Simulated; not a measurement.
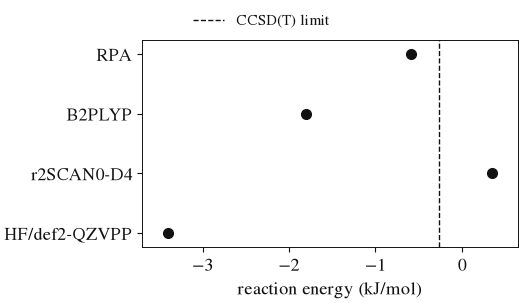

Electronic reaction energy of CH₈BNSi (CBN[SiH3]) + BNH₄ (BN) → BSiNH₆ (BN[SiH3]) + CH₆BN (CBN) (SMILES in brackets) at several levels (functionals in def2-TZVPP unless a basis is named), isolated molecules at PBE0-D4 triple-zeta geometries, minima by their frequencies, no zero-point or thermal terms. The line is frozen-core CCSD(T) at the basis limit (MP2 extrapolated from triple and quadruple zeta, plus CCSD(T) less MP2 in a smaller set). RPA and B2PLYP hold a correlation term that converges slowly with the basis, so part of the distance to the limit is basis error. No dispersion term is added to B2PLYP.

Q: What do zero-point energy and temperature add?

A: Zero-point change 0.6 kJ/mol; at 298.15 K and 1 bar the CCSD(T) limit plus thermal terms gives an enthalpy of reaction of −0.3 and a free energy of −2.4 kJ/mol (harmonic PBE0-D4 modes, ideal gas).

Q: What range do the values span, the line included?

A: From −3.4 kJ/mol (HF/def2-QZVPP) to 0.4 kJ/mol (r2SCAN0-D4).

Known limits of this run: one conformer of each flexible molecule.
